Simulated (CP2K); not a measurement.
# GFN1-xTB run of C4H6 (Bicyclo[1.1.0]butane)

What is the energy change on altering one bond length of C4H6 (Bicyclo[1.1.0]butane) at GFN1-xTB? 

Program for the calculation: CP2K 2026.2.

3 further runs of the same task are left out: 3 that didn't finish.

### 1 The system as given

The species is C4H6 (10 atoms), meant as a singlet with charge 0. As SMILES, `C1C2CC12`. The shape is that of a PBE0-D4/def2-TZVP optimisation.

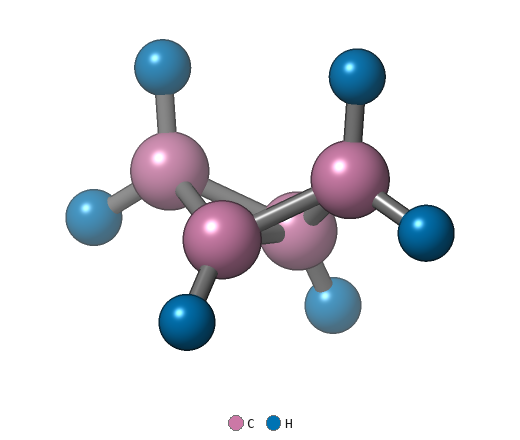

Viewed from a chosen angle; carbon pink, hydrogen blue.

### 2 A single-point energy at GFN1-xTB

Contents of run.inp:

```
&FORCE_EVAL
   METHOD QUICKSTEP
   &DFT
      &QS
         METHOD XTB
         EPS_DEFAULT 1.0E-10
         &XTB
            GFN_TYPE 1
            CHECK_ATOMIC_CHARGES F
         &END XTB
      &END QS
      &POISSON
         PERIODIC NONE
         POISSON_SOLVER ANALYTIC
      &END POISSON
      &SCF
         SCF_GUESS ATOMIC
         EPS_SCF 1.0E-07
         MAX_SCF 50
         &OT
            MINIMIZER DIIS
            PRECONDITIONER FULL_SINGLE_INVERSE
         &END OT
         &OUTER_SCF
            EPS_SCF 1.0E-07
            MAX_SCF 5
         &END OUTER_SCF
      &END SCF
      &PRINT
         &MOMENTS
            PERIODIC F
            REFERENCE COM
            MAX_MOMENT 1
         &END MOMENTS
         &MO_CUBES
            NLUMO 3
            NHOMO -1
            WRITE_CUBE F
         &END MO_CUBES
         &HIRSHFELD OFF
         &END HIRSHFELD
      &END PRINT
   &END DFT
   &SUBSYS
      &CELL
         ABC 12.7 13.1 13.4
         PERIODIC NONE
      &END CELL
      &COORD
         C      5.499390     7.472845     6.036665
         C      5.519670     5.993035     6.203135
         C      6.234070     5.932275     7.508465
         C      6.762040     6.769355     6.395575
         H      5.418610     7.853255     5.022625
         H      5.000690     8.084165     6.790055
         H      5.298960     5.211285     5.495025
         H      5.793040     6.422685     8.377375
         H      6.771720     5.015835     7.733375
         H      7.699310     6.711305     5.866955
      &END COORD
   &END SUBSYS
&END FORCE_EVAL

&GLOBAL
   PROJECT run
   RUN_TYPE ENERGY
   PRINT_LEVEL MEDIUM
&END GLOBAL
```

The run is started by

```console
$ OMP_NUM_THREADS=1 cp2k.psmp run.inp > run.out
```

Log:

```text
CP2K| version string:                                       CP2K version 2026.2
[...]
 GLOBAL| Method name                                                        CP2K
[...]
 GLOBAL| Run type                                                         ENERGY
[...]
                             - Atoms:                                         10
[...]
                             - Spherical basis functions:                     28
[...]
 Number of electrons:                                                         22
[...]
     1 OT DIIS     0.80E-01    0.0     0.00255572       -11.6098089291 -1.16E+01
[...]
     9 OT DIIS     0.80E-01    0.0     0.00000007       -11.6099234069 -9.96E-12
  *** SCF run converged in     9 steps ***
[...]
 TB_DIPOLE| Moment [Debye]          0.04186484      -0.04914446      -0.07233460
 TB_DIPOLE| Derivative [a.u.]       0.00000000       0.00000000       0.00000000
[...]
 ENERGY| Total FORCE_EVAL ( QS ) energy [hartree]            -11.609923406907955
[...]
```

Run time: 0.42 s. Hardware: 1 thread of Arm Neoverse V1, shared host.

### 3 The distorted shape

Contents of qs.inp:

```
&GLOBAL
   PROJECT_NAME qs
   RUN_TYPE ENERGY
   PRINT_LEVEL MEDIUM
&END GLOBAL

&FORCE_EVAL
   METHOD QUICKSTEP
   &DFT
      &QS
         METHOD XTB
         EPS_DEFAULT 1.0E-10
         &XTB
            GFN_TYPE 1
            CHECK_ATOMIC_CHARGES F
         &END XTB
      &END QS
      &POISSON
         PERIODIC NONE
         POISSON_SOLVER ANALYTIC
      &END POISSON
      &SCF
         SCF_GUESS ATOMIC
         EPS_SCF 1.0E-07
         MAX_SCF 50
         &OT
            MINIMIZER DIIS
            PRECONDITIONER FULL_SINGLE_INVERSE
         &END OT
         &OUTER_SCF
            EPS_SCF 1.0E-07
            MAX_SCF 5
         &END OUTER_SCF
      &END SCF
      &PRINT
         &MOMENTS
            PERIODIC F
            REFERENCE COM
            MAX_MOMENT 1
         &END MOMENTS
         &MO_CUBES
            NLUMO 3
            NHOMO -1
            WRITE_CUBE F
         &END MO_CUBES
         &HIRSHFELD OFF
         &END HIRSHFELD
      &END PRINT
   &END DFT
   &SUBSYS
      &CELL
         ABC 12.7 13.1 14.2
         PERIODIC NONE
      &END CELL
      &COORD
         C      5.499390     7.436136     6.842282
         C      5.519670     5.956326     7.008752
         C      6.234070     5.895566     8.314082
         C      6.762040     6.732645     7.201192
         H      5.353986     8.120874     5.017008
         H      5.000690     8.047456     7.595672
         H      5.298960     5.174576     6.300642
         H      5.793040     6.385976     9.182992
         H      6.771720     4.979126     8.538992
         H      7.699310     6.674596     6.672572
      &END COORD
   &END SUBSYS
&END FORCE_EVAL
```

The run is started by

```console
$ OMP_NUM_THREADS=1 cp2k.psmp -i qs.inp > qs.out 2>&1
```

Log:

```text
CP2K| version string:                                       CP2K version 2026.2
[...]
 GLOBAL| Method name                                                        CP2K
[...]
 GLOBAL| Run type                                                         ENERGY
[...]
                             - Atoms:                                         10
[...]
                             - Spherical basis functions:                     28
[...]
 Number of electrons:                                                         22
[...]
     1 OT DIIS     0.80E-01    0.0     0.02692694       -11.4746548079 -1.15E+01
[...]
    13 OT DIIS     0.80E-01    0.0     0.00000006       -11.4826866294 -1.44E-12
  *** SCF run converged in    13 steps ***
[...]
 TB_DIPOLE| Moment [Debye]          0.22877227      -0.52365469       0.63570871
 TB_DIPOLE| Derivative [a.u.]       0.00000000       0.00000000       0.00000000
[...]
 ENERGY| Total FORCE_EVAL ( QS ) energy [hartree]            -11.482686629366670
[...]
```

Run time: 0.44 s. Hardware: 1 thread of Arm Neoverse V1, shared host.

### 4 Results

Level: GFN1-xTB.

```
                                                         quantity         value
                                        first shape: total energy  -11.60992 Eh
           first shape: dipole moment (from atomic charges alone)        0.10 D
                                         first shape: HOMO energy     -11.12 eV
                                   first shape: dispersion energy  -6.50 kJ/mol
                                    distorted shape: total energy  -11.48269 Eh
       distorted shape: dipole moment (from atomic charges alone)        0.85 D
                                     distorted shape: HOMO energy     -11.19 eV
                               distorted shape: dispersion energy  -7.08 kJ/mol
energy change with the C1–H5 bond stretched from 1.086 to 1.955 Å      3.462 eV
```

In words: One bond (distorted shape) is far stretched, which a spin-restricted single reference describes badly. With the C1–H5 bond stretched from 1.086 to 1.955 Å the energy rises by 3.46 eV (334 kJ/mol). The first shape isn't relaxed at this level, so the change isn't measured from a minimum. A restricted reference can't describe the breaking bond well at this length. The dipole (first shape) comes from point charges on the atoms alone, without atomic dipoles, so it is partial. The dipole (distorted shape) comes from point charges on the atoms alone, without atomic dipoles, so it is partial.
